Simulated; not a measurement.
# Sc3Cu: from a guess to a relaxed structure, part 2 of 3

Aim: relax a trial structure of Sc3Cu and see where it ends, then test the end with a random kick.

DFT PBE, scalar-relativistic, plane waves, PAW.

## Step 4: Spin check on a coarse mesh

input.yaml reads:

```yaml
crystal:
  lattice:
    - [4.4304004952, 0.0, 0.0]
    - [0.0, 4.4304004952, 0.0]
    - [0.0, 0.0, 4.177694804]
  atoms:
    - { symbol: Sc, position: [0.0, 0.5, 0.5], spin: 1.0 }
    - { symbol: Sc, position: [0.5, 0.0, 0.5], spin: 1.0 }
    - { symbol: Sc, position: [0.5, 0.5, 0.0], spin: 1.0 }
    - { symbol: Cu, position: [0.0, 0.0, 0.0] }
basis:
  ecutwfc: 420
kpoints:
  mp_grid: { grid: [4, 4, 4] }
hamiltonian:
  xc: pbe
scf:
  occupations: { method: gaussian, width: 0.1 }
  lower_state_search: "off"
output:
  forces: true
  stress: true
  eigenvalues: true
  populations: true
magnetization:
  spin_polarized: true
```

Started as:

```sh
dft run input.yaml --threads 1 --pin off --max-ram 2560MiB --backend cpu --events-out ev --progress --plain --runs-dir out
```

What it wrote, cut to the lines that bear on the results:

```text
[...]
SCF converged after 21 iterations
Magnetization: 1.0071 μB (26.5035 up, 25.4965 down)
Absolute magnetization: 1.0112 μB (∫|ρ↑−ρ↓|, with the PAW one-centre terms)
Spin contamination: 0.0122 ħ² per cell (⟨S²⟩ above its minimum at these occupations)
[...]
        0.148608       0.000000       0.000000
        0.000000       0.148608       0.000000
        0.000000       0.000000       0.214567
  P = ⅓ Tr σ = 0.1706 GPa (1.706 kbar)
--- Band table (eV; the first three rows and the last of 36) ---
[...]
--- Löwdin populations: 4 sites ---
  site symbol       q [e]    m [muB]
     0     Sc     10.8839     0.2834
     1     Sc     10.8839     0.2834
     2     Sc     10.9293     0.3478
     3     Cu     18.7209     0.0072
  spilling = 0.011190 (of n_electrons = 52.000000)
```

It took 19 s on 1 thread of Intel Xeon at 2.70GHz, shared host; peak memory 0.43 GiB.

By site:

```csv
atom,moment in the atom's sphere (μB),Löwdin electrons
Sc1,0.21,10.88
Sc2,0.21,10.88
Sc3,0.25,10.93
Cu4,0.04,18.72
```

The Löwdin counts miss 0.58 of the 52 electrons, which the atomic orbitals do not span, so they are no charges.

The same cell is solved with trial moments on Sc. The largest site moment that stays is 0.25 μB and the cell's total 1.01 μB. The workflow keeps spin only above 0.25 μB on a site, so the next run goes without spin, although a moment survived, so a magnetic state may lie a little lower.

## Step 5: Relaxation on the finer mesh

The end of the coarse run is made exact in the group found at a tolerance of 0.06 Å and reduced to its primitive cell.

input.yaml reads:

```yaml
crystal:
  lattice:
    - [4.4304004952, 0.0, 0.0]
    - [0.0, 4.4304004952, 0.0]
    - [0.0, 0.0, 4.177694804]
  atoms:
    - { symbol: Sc, position: [0.0, 0.5, 0.5] }
    - { symbol: Sc, position: [0.5, 0.0, 0.5] }
    - { symbol: Sc, position: [0.5, 0.5, 0.0] }
    - { symbol: Cu, position: [0.0, 0.0, 0.0] }
basis:
  ecutwfc: 420
kpoints:
  mp_grid: { grid: [10, 10, 12] }
hamiltonian:
  xc: pbe
scf:
  occupations: { method: gaussian, width: 0.1 }
output:
  forces: true
  stress: true
  eigenvalues: true
relax:
  adjacent_minimum: "off"
  f_tol: 0.01
  max_steps: 80
  cell: { stress_tol: 0.05 }
```

Started as:

```sh
dft run input.yaml --threads 1 --pin off --max-ram 2560MiB --backend cpu --events-out ev --progress --plain --runs-dir out
```

What it wrote:

```text
Warning: RAYON_NUM_THREADS=1 ignored (pool sized by the plan → 1); use --threads N
[... 9 set-up lines as earlier in the session ...]
Crystal: 4 atoms, lattice volume = 82.002 Å³
Basis set: ecut = 420 eV, 1621 PW (Γ), exchange–correlation on 60×60×60 points (8 copies of the dense FFT grid, shifted against one another)
Bands: 32, of which v1, the nominal top of the filled ones, is band 26 counted from 1 (25 counted from 0)
[... 1 set-up line as earlier in the session ...]
Space group: P4/mmm (ITA 123), of the structure as read, at distance tolerance 4.3e-5 Å
k-points: 147 of 1200
[... 8 set-up lines as earlier in the session ...]
SCF iter   1: F=—  HF=-13032.469112 eV  |F-HF|=—  |Δ(HF+E_count)|=         —  Δρ=6.20e-3  dr2=5.02e-2  ethr=1.77e-3  ⟨swp⟩=4.0  Hψ=15261  notcnv=0
preconditioner: auto → Kerker (q_TF=auto, 2.529 Å⁻¹)  [metal: Δε(μ)=0.003 eV  Ē_g=3.313 eV  σ=0.100 eV  W_gap=0.02  n_scr=26 (ndim 8)  ℏωp=18.3 eV  f_vac=0.000  D(μ)=7.18/eV (n_scr^D=80)]
SCF iter   2: F=—  HF=-13032.461778 eV  |F-HF|=—  |Δ(HF+E_count)|=   7.33e-3  Δρ=2.83e-3  dr2=1.59e-2  ethr=9.65e-5  ⟨swp⟩=1.0  Hψ=5923  notcnv=0
SCF iter   3: F=—  HF=-13032.459699 eV  |F-HF|=—  |Δ(HF+E_count)|=   2.08e-3  Δρ=2.33e-3  dr2=2.94e-3  ethr=3.07e-5  ⟨swp⟩=2.0  Hψ=5830  notcnv=0
SCF iter   4: F=—  HF=-13032.459154 eV  |F-HF|=—  |Δ(HF+E_count)|=   5.45e-4  Δρ=5.01e-4  dr2=1.70e-4  ethr=5.66e-6  ⟨swp⟩=2.0  Hψ=5592  notcnv=0
SCF iter   5: F=—  HF=-13032.459139 eV  |F-HF|=—  |Δ(HF+E_count)|=   1.46e-5  Δρ=1.21e-4  dr2=1.53e-5  ethr=3.26e-7  ⟨swp⟩=2.1  Hψ=7761  notcnv=0
SCF iter   6: F=—  HF=-13032.459059 eV  |F-HF|=—  |Δ(HF+E_count)|=   7.98e-5  Δρ=2.44e-5  dr2=8.09e-7  ethr=2.95e-8  ⟨swp⟩=2.0  Hψ=6308  notcnv=0
SCF iter   7: F=—  HF=-13032.459059 eV  |F-HF|=—  |Δ(HF+E_count)|=   6.04e-8  Δρ=1.35e-5  dr2=1.18e-7  ethr=1.92e-10  ⟨swp⟩=5.5  Hψ=17877  notcnv=0
SCF iter   8: F=-13032.459059 eV  HF=-13032.459059 eV  |F-HF|=4.62e-9  |Δ(HF+E_count)|=   9.02e-9  Δρ=1.57e-6  dr2=2.72e-9  ethr=1.92e-10  ⟨swp⟩=3.0  Hψ=12887  notcnv=0
SCF 1 converged in 8 iterations: F = -13032.459059 eV  dr2 = 2.72e-9
relax step   1: F+E_penalty+E_count = -13032.45905927 eV  Δ(F+E_penalty+E_count) = +0.000e0 eV  max|allowed force component| = 2.436e-29 eV/Å  Δτ_max = 0.0000 Å  P = +0.220 GPa  Ω = 82.002 Å³  (8 SCF iters, dr2 threshold 1.00e-7 eV, accepted)
Crystal: 4 atoms, lattice volume = 82.420 Å³
Basis set: ecut = 420 eV, 1623 PW (Γ), exchange–correlation on 60×60×60 points (8 copies of the dense FFT grid, shifted against one another)
[... 2 set-up lines as earlier in the session ...]
iter 1 solved again at ethr=1.32e-5 eV; its pass at ethr=3.10e-3 eV (dr2=6.85e-3 eV) is discarded
SCF iter   1: F=—  HF=-13032.460813 eV  |F-HF|=—  |Δ(HF+E_count)|=         —  Δρ=2.54e-3  dr2=6.42e-3  ethr=1.32e-5  ⟨swp⟩=2.7  Hψ=23535  notcnv=0
preconditioner: auto → Kerker (q_TF=auto, 2.527 Å⁻¹)  [metal: Δε(μ)=0.001 eV  Ē_g=3.290 eV  σ=0.100 eV  W_gap=0.01  n_scr=26 (ndim 8)  ℏωp=18.3 eV  f_vac=0.000  D(μ)=7.56/eV (n_scr^D=84)]
SCF iter   2: F=—  HF=-13032.460221 eV  |F-HF|=—  |Δ(HF+E_count)|=   5.92e-4  Δρ=4.38e-4  dr2=4.45e-4  ethr=1.23e-5  ⟨swp⟩=2.0  Hψ=5460  notcnv=0
SCF iter   3: F=—  HF=-13032.460115 eV  |F-HF|=—  |Δ(HF+E_count)|=   1.07e-4  Δρ=4.10e-4  dr2=2.33e-4  ethr=8.55e-7  ⟨swp⟩=2.0  Hψ=7895  notcnv=0
SCF iter   4: F=—  HF=-13032.459995 eV  |F-HF|=—  |Δ(HF+E_count)|=   1.19e-4  Δρ=1.11e-4  dr2=6.94e-6  ethr=4.47e-7  ⟨swp⟩=2.0  Hψ=5449  notcnv=0
iter 5 did not close the SCF: its close was put off for the readings that it lacked (scf_convergence_deferred on its scf_iter line)
SCF iter   5: F=-13032.459998 eV  HF=-13032.459998 eV  |F-HF|=8.11e-8  |Δ(HF+E_count)|=   2.76e-6  Δρ=1.86e-5  dr2=2.75e-7  ethr=1.34e-8  ⟨swp⟩=2.0  Hψ=8553  notcnv=0
SCF iter   6: F=-13032.459998 eV  HF=-13032.459998 eV  |F-HF|=9.70e-9  |Δ(HF+E_count)|=   3.13e-8  Δρ=7.42e-6  dr2=4.57e-8  ethr=5.29e-10  ⟨swp⟩=2.3  Hψ=15134  notcnv=0
the search or the solves at the SCF's close seem to have found levels that the self-consistency loop had missed (the run counts 2). By its estimate they hold under 1e-12 electrons; where the run keeps them, the occupations were computed again with them
SCF 2 converged in 6 iterations: F = -13032.459998 eV  dr2 = 4.57e-8
relax step   2: F+E_penalty+E_count = -13032.45999821 eV  Δ(F+E_penalty+E_count) = -9.389e-4 eV  max|allowed force component| = 1.241e-28 eV/Å  Δτ_max = 0.0000 Å  P = -0.124 GPa  Ω = 82.420 Å³  energy of the carried Pulay correction = -8.463e-5 eV  (6 SCF iters, dr2 threshold 4.00e-7 eV, accepted)
Crystal: 4 atoms, lattice volume = 82.855 Å³
iter 1 solved again at ethr=3.40e-5 eV; its pass at ethr=3.10e-3 eV (dr2=1.77e-2 eV) is discarded
SCF iter   1: F=—  HF=-13032.466011 eV  |F-HF|=—  |Δ(HF+E_count)|=         —  Δρ=3.35e-3  dr2=1.77e-2  ethr=3.40e-5  ⟨swp⟩=1.2  Hψ=24258  notcnv=0
preconditioner: auto → Kerker (q_TF=auto, 2.524 Å⁻¹)  [metal: Δε(μ)=0.002 eV  Ē_g=3.274 eV  σ=0.100 eV  W_gap=0.01  n_scr=26 (ndim 8)  ℏωp=18.2 eV  f_vac=0.000  D(μ)=6.05/eV (n_scr^D=80)]
SCF iter   2: F=—  HF=-13032.464216 eV  |F-HF|=—  |Δ(HF+E_count)|=   1.80e-3  Δρ=1.16e-3  dr2=2.75e-3  ethr=3.40e-5  ⟨swp⟩=1.4  Hψ=4779  notcnv=0
SCF iter   3: F=—  HF=-13032.463862 eV  |F-HF|=—  |Δ(HF+E_count)|=   3.53e-4  Δρ=8.83e-4  dr2=6.08e-4  ethr=5.28e-6  ⟨swp⟩=2.0  Hψ=6008  notcnv=0
SCF iter   4: F=—  HF=-13032.463790 eV  |F-HF|=—  |Δ(HF+E_count)|=   7.24e-5  Δρ=2.63e-4  dr2=5.03e-5  ethr=1.17e-6  ⟨swp⟩=2.0  Hψ=5540  notcnv=0
SCF iter   5: F=—  HF=-13032.463636 eV  |F-HF|=—  |Δ(HF+E_count)|=   1.54e-4  Δρ=7.40e-5  dr2=3.72e-6  ethr=9.68e-8  ⟨swp⟩=2.0  Hψ=6875  notcnv=0
SCF iter   6: F=—  HF=-13032.463636 eV  |F-HF|=—  |Δ(HF+E_count)|=   1.79e-8  Δρ=1.32e-5  dr2=1.16e-7  ethr=3.49e-10  ⟨swp⟩=3.8  Hψ=20196  notcnv=0
SCF iter   7: F=-13032.463636 eV  HF=-13032.463636 eV  |F-HF|=4.20e-9  |Δ(HF+E_count)|=   2.29e-8  Δρ=4.27e-6  dr2=1.68e-8  ethr=2.24e-10  ⟨swp⟩=3.1  Hψ=13134  notcnv=0
the search or the solves at the SCF's close seem to have found levels that the self-consistency loop had missed (the run counts 1). By its estimate they hold under 1e-12 electrons; where the run keeps them, the occupations were computed again with them
SCF 3 converged in 7 iterations: F = -13032.463636 eV  dr2 = 1.68e-8
relax step   3: F+E_penalty+E_count = -13032.46363565 eV  Δ(F+E_penalty+E_count) = -3.637e-3 eV  max|allowed force component| = 1.854e-29 eV/Å  Δτ_max = 0.0000 Å  P = -0.559 GPa  Ω = 82.855 Å³  energy of the carried Pulay correction = -1.714e-4 eV  (7 SCF iters, dr2 threshold 1.82e-7 eV, accepted)
[... 11 lines left out ...]
relax step   4: F+E_penalty+E_count = -13032.46753549 eV  Δ(F+E_penalty+E_count) = -3.900e-3 eV  max|allowed force component| = 1.775e-28 eV/Å  Δτ_max = 0.0000 Å  P = -0.176 GPa  Ω = 82.274 Å³  energy of the carried Pulay correction = -5.301e-5 eV  (6 SCF iters, dr2 threshold 4.00e-7 eV, accepted)
[... 13 lines left out ...]
relax step   5: F+E_penalty+E_count = -13032.46797682 eV  Δ(F+E_penalty+E_count) = -4.413e-4 eV  max|allowed force component| = 7.691e-30 eV/Å  Δτ_max = 0.0000 Å  P = -0.006 GPa  Ω = 82.040 Å³  energy of the carried Pulay correction = -5.373e-6 eV  (6 SCF iters, dr2 threshold 1.52e-7 eV, accepted)
[... 15 lines left out ...]
relax step   6: F+E_penalty+E_count = -13032.46606825 eV  Δ(F+E_penalty+E_count) = +1.909e-3 eV  max|allowed force component| = 4.782e-30 eV/Å  Δτ_max = 0.0000 Å  P = -0.462 GPa  Ω = 82.668 Å³  energy of the carried Pulay correction = -1.320e-4 eV  (9 SCF iters, rejected (line search))
[... 14 lines left out ...]
relax step   7: F+E_penalty+E_count = -13032.46799354 eV  Δ(F+E_penalty+E_count) = -1.672e-5 eV  max|allowed force component| = 4.733e-30 eV/Å  Δτ_max = 0.0000 Å  P = +0.005 GPa  Ω = 82.025 Å³  energy of the carried Pulay correction = -2.193e-6 eV  (9 SCF iters, accepted)
[... 1 set-up line as earlier in the session ...]
iter 1 solved again at ethr=1.35e-7 eV; its pass at ethr=3.10e-3 eV (dr2=7.02e-5 eV) is discarded
SCF iter   1: F=—  HF=-13032.467715 eV  |F-HF|=—  |Δ(HF+E_count)|=         —  Δρ=3.52e-4  dr2=2.46e-6  ethr=1.35e-7  ⟨swp⟩=3.2  Hψ=27263  notcnv=0
preconditioner: auto → Kerker (q_TF=auto, 2.529 Å⁻¹)  [metal: Δε(μ)=0.005 eV  Ē_g=3.274 eV  σ=0.100 eV  W_gap=0.03  n_scr=26 (ndim 8)  ℏωp=18.3 eV  f_vac=0.000  D(μ)=5.49/eV (n_scr^D=56)]
SCF iter   2: F=—  HF=-13032.467879 eV  |F-HF|=—  |Δ(HF+E_count)|=   1.64e-4  Δρ=1.80e-4  dr2=8.76e-7  ethr=4.73e-9  ⟨swp⟩=2.3  Hψ=6298  notcnv=0
SCF iter   3: F=—  HF=-13032.467982 eV  |F-HF|=—  |Δ(HF+E_count)|=   1.03e-4  Δρ=2.64e-5  dr2=2.35e-7  ethr=1.68e-9  ⟨swp⟩=2.0  Hψ=5595  notcnv=0
SCF iter   4: F=—  HF=-13032.467983 eV  |F-HF|=—  |Δ(HF+E_count)|=   6.17e-7  Δρ=2.46e-6  dr2=1.83e-9  ethr=4.52e-10  ⟨swp⟩=2.0  Hψ=6107  notcnv=0
SCF iter   5: F=—  HF=-13032.467983 eV  |F-HF|=—  |Δ(HF+E_count)|=   6.93e-9  Δρ=1.79e-6  dr2=8.03e-10  ethr=3.52e-12  ⟨swp⟩=2.0  Hψ=7510  notcnv=0
SCF iter   6: F=—  HF=-13032.467983 eV  |F-HF|=—  |Δ(HF+E_count)|=   6.13e-9  Δρ=5.78e-7  dr2=1.74e-10  ethr=1.54e-12  ⟨swp⟩=2.0  Hψ=6069  notcnv=0
SCF iter   7: F=-13032.467983 eV  HF=-13032.467983 eV  |F-HF|=1.82e-12  |Δ(HF+E_count)|=  2.89e-10  Δρ=8.97e-8  dr2=1.11e-11  ethr=1.00e-12  ⟨swp⟩=4.0  Hψ=13685  notcnv=0
SCF 8 converged in 7 iterations: F = -13032.467983 eV  dr2 = 1.11e-11
relax step   8: F+E_penalty+E_count = -13032.46798279 eV  Δ(F+E_penalty+E_count) = +1.075e-5 eV  max|allowed force component| = 4.536e-30 eV/Å  Δτ_max = 0.0000 Å  P = +0.005 GPa  Ω = 82.025 Å³  stress off target by 6.00e-3 GPa  SCF on the basis re-selected at this cell (its energy is not comparable with the rows above)  (7 SCF iters)
basis re-selected at this cell: Δ(F+E_penalty+E_count) = +1.075e-5 eV, ΔP = +0.000 GPa vs the last step (what re-selecting the basis moved, of the pressure what is left beyond the Pulay correction that the steps carried, after the strain that the cell walked since its last selection, with what the two solves' SCF thresholds leave and, on support functions, any second-order correction that the steps lacked; it is no measure of the basis error at this ecutwfc). This SCF's stress stands 6.00e-3 GPa from its target on what of the cell is left free (relax.cell.stress_tol is 5.00e-2 GPa) and its largest allowed force component is 4.54e-30 eV/Å (relax.f_tol is 1.00e-2 eV/Å): within both
SCF converged after 7 iterations
Free energy (F): -13032.467983 eV
Harris-Foulkes:  -13032.467983 eV  (|F-HF|=1.82e-12)
Internal energy: -13032.440519 eV  (E = F + TS)
E sigma→0 (E₀):  -13032.454251 eV
Entropy (-TS):   -0.027463 eV (-6.866 meV/atom)
Fermi energy:    10.876453 eV
--- Per-component energies (eV) ---
  E_band       = -924.729947
  E_kinetic    = 1082.331450
  E_local      = -7666.795803  (includes V_loc(G=0)·N_el)
  E_nonlocal   = 635.009543
  E_hartree    = 3160.454610
  E_xc         = -402.613228
  E_vxc        = -503.070099  (∫ρ·V_xc dr)
  E_paw        = -4525.635294  (= ΣΔE_a)
  E_vpaw       = -793.114501  (= ΣTr[D̂ρ^β])
  E_aug_tail   = 0.000217  (compensation charges beyond the density's cutoff)
  E_ewald      = -5315.192014
  E_smearing   = -0.027463  (= −TS)
  E_closure    = -0.000000  (closes the sum)
  Σ components = -13032.467983   (vs F -13032.467983, Δ=0.00e0)
--- Forces (eV/Å), atoms counted from 1 ---
  atom   1  Sc    -0.00000000    -0.00000000     0.00000000
  atom   2  Sc     0.00000000    -0.00000000     0.00000000
  atom   3  Sc     0.00000000     0.00000000     0.00000000
  atom   4  Cu     0.00000000     0.00000000     0.00000000
  max |Σ_I F_I| component: 7.10e-30 eV/Å
--- Stress (GPa, compression-positive) ---
        0.006004       0.000000       0.000000
        0.000000       0.006004       0.000000
        0.000000       0.000000       0.003350
  P = ⅓ Tr σ = 0.0051 GPa (0.051 kbar)
--- Band table (eV; the first three rows and the last of 147) ---
  k-point 0: bands = ["-101.6983", "-59.0471", "-59.0464", "-59.0464", "-38.6064", "-38.4832", "-38.4829", "-17.4348", "-17.4345", "-17.4345", "-17.1086", "-17.1086", "-17.1084", "-16.9747", "-16.9745", "-16.9745", "4.9053", "7.8035", "7.8039", "8.0569", "8.0569", "8.0572", "8.3628", "10.7833", "10.7833", "10.7834", "10.9384", "10.9388", "12.8989", "12.8989", "12.9003", "13.6560"]
  k-point 1: bands = ["-101.6983", "-59.0471", "-59.0464", "-59.0464", "-38.6045", "-38.4851", "-38.4829", "-17.4301", "-17.4301", "-17.4279", "-17.1101", "-17.1101", "-17.1090", "-16.9835", "-16.9776", "-16.9776", "4.9699", "7.8166", "7.8192", "8.0632", "8.0653", "8.0653", "8.3960", "10.7892", "10.7892", "10.7902", "10.8233", "10.9793", "12.7180", "12.7180", "12.8216", "13.6248"]
  k-point 2: bands = ["-101.6983", "-59.0471", "-59.0464", "-59.0464", "-38.5991", "-38.4905", "-38.4828", "-17.4174", "-17.4174", "-17.4077", "-17.1149", "-17.1149", "-17.1109", "-17.0092", "-16.9862", "-16.9862", "5.1609", "7.8467", "7.8607", "8.0799", "8.0889", "8.0889", "8.4854", "10.4904", "10.8007", "10.8007", "10.8093", "11.1015", "12.4219", "12.4219", "12.6751", "13.5395"]
  k-point 146: bands = ["-101.6983", "-59.0471", "-59.0465", "-59.0465", "-38.5235", "-38.5230", "-38.5230", "-17.6360", "-17.3607", "-17.3607", "-17.3605", "-17.0203", "-17.0199", "-16.9558", "-16.9558", "-16.9557", "7.6020", "7.8196", "7.8196", "7.8199", "8.3374", "8.3378", "10.0501", "10.0501", "10.0505", "11.0039", "11.0040", "11.0040", "11.3881", "12.3150", "12.3157", "12.3157"]
--- Relaxed structure (7 steps of the walk, 6 accepted, 1 SCFs on fresh bases) ---
  F+E_penalty+E_count = -13032.46798279 eV   max|allowed force component| = 4.536e-30 eV/Å   (the final SCF, on the basis selected at the relaxed cell)
  cell:  # Å, volume = 82.0252 Å³
    - [4.345062816323727, 6.751267014396228e-34, 0.0]
    - [6.751267014396228e-34, 4.345062816323727, 0.0]
    - [0.0, 0.0, 4.344656155602944]
  atoms:
    - { symbol: Sc, position: [1.1425044188492017e-35, 0.5, 0.49999999999999994] }
    - { symbol: Sc, position: [0.5, -1.9230728833636357e-35, 0.49999999999999994] }
    - { symbol: Sc, position: [0.5, 0.5, 0.0] }
    - { symbol: Cu, position: [-1.3197744340530284e-35, 2.6744722218964457e-36, 0.0] }
```

Wall time 3.4 min (1 thread of Intel Xeon at 2.70GHz, shared host); peak memory 0.6 GiB.

Step by step:

| step | energy from step 1 (eV/cell) | largest force component (eV/Å) | pressure (GPa) | volume (Å³) |
| --- | --- | --- | --- | --- |
| 1 | 0.0000 | 0.0000 | 0.22 | 82.00 |
| 2 | -0.0009 | 0.0000 | -0.12 | 82.42 |
| 3 | -0.0046 | 0.0000 | -0.56 | 82.86 |
| 4 | -0.0085 | 0.0000 | -0.18 | 82.27 |
| 5 | -0.0089 | 0.0000 | -0.01 | 82.04 |
| 6 | -0.0070 | 0.0000 | -0.46 | 82.67 |
| 7 | -0.0089 | 0.0000 | 0.00 | 82.03 |
| 8 | -0.0089 | 0.0000 | 0.01 | 82.03 |

Step 1 is the start. Step 8 repeats the geometry before it on a plane-wave basis chosen anew for that cell, so its energy need not be comparable with the rows above. Step 6 was tried and not accepted.

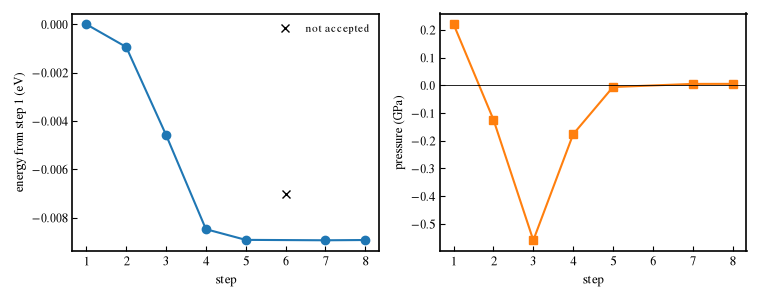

Energy and pressure along the relaxation.

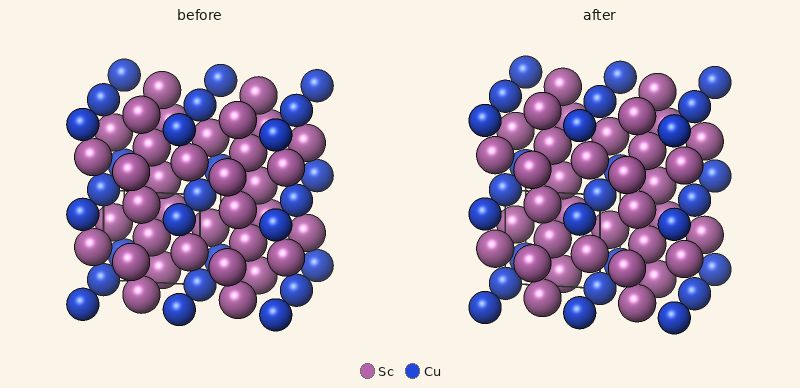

The structure before (left) and after (right) the relaxation, drawn at the same scale.

|  | before | after | change |
| --- | --- | --- | --- |
| a (Å) | 4.430 | 4.345 | -1.9 % |
| b (Å) | 4.430 | 4.345 | -1.9 % |
| c (Å) | 4.178 | 4.345 | +4.0 % |
| volume (Å³/atom) | 20.50 | 20.51 | 0.0 % |
| shortest distance (Å) | 3.045 | 3.072 | +0.9 % |
| space group (0.01 Å) | P4/mmm | Pm-3m | changed |

## Step 6: Kick test: the unmoved cell on a coarse mesh

input.yaml reads:

```yaml
crystal:
  lattice:
    - [0.0, 0.0, 4.3446561556]
    - [4.3450628163, 0.0, 0.0]
    - [0.0, 8.6901256326, 0.0]
  atoms:
    - { symbol: Sc, position: [0.5, 0.0, 0.25] }
    - { symbol: Sc, position: [0.5, 0.0, 0.75] }
    - { symbol: Sc, position: [0.5, 0.5, 0.5] }
    - { symbol: Sc, position: [0.5, 0.5, 0.0] }
    - { symbol: Sc, position: [0.0, 0.5, 0.25] }
    - { symbol: Sc, position: [0.0, 0.5, 0.75] }
    - { symbol: Cu, position: [0.0, 0.0, 0.0] }
    - { symbol: Cu, position: [0.0, 0.0, 0.5] }
basis:
  ecutwfc: 420
kpoints:
  mp_grid: { grid: [6, 6, 4] }
hamiltonian:
  xc: pbe
scf:
  occupations: { method: gaussian, width: 0.2 }
  lower_state_search: "off"
output:
  forces: true
  stress: true
  eigenvalues: true
```

Started as:

```sh
dft run input.yaml --threads 1 --pin off --max-ram 2560MiB --backend cpu --events-out ev --progress --plain --runs-dir out
```

What it wrote, cut to the lines that bear on the results:

```text
Warning: RAYON_NUM_THREADS=1 ignored (pool sized by the plan → 1); use --threads N
[...]
[... 4 set-up lines as earlier in the session ...]
[...]
Crystal: 8 atoms, lattice volume = 164.050 Å³
[...]
  atom   5  Sc     0.00000000     0.00000000     0.00000000
  atom   6  Sc     0.00000000     0.00000000     0.00000000
  atom   7  Cu     0.00000000     0.00000000    -0.00000000
  atom   8  Cu     0.00000000     0.00000000     0.00000000
[...]
--- Stress (GPa, compression-positive) ---
        0.256889       0.000000       0.000000
        0.000000       0.223264       0.000000
        0.000000       0.000000       0.258196
  P = ⅓ Tr σ = 0.2461 GPa (2.461 kbar)
--- Band table (eV; the first three rows and the last of 48) ---
[...]
```

Run time: 36 s. Hardware: 1 thread of Intel Xeon at 2.70GHz, shared host; peak memory 0.66 GiB.

The cell holds 8 atoms, 2 times the relaxed one.

(Continued in part 3 of 3.)
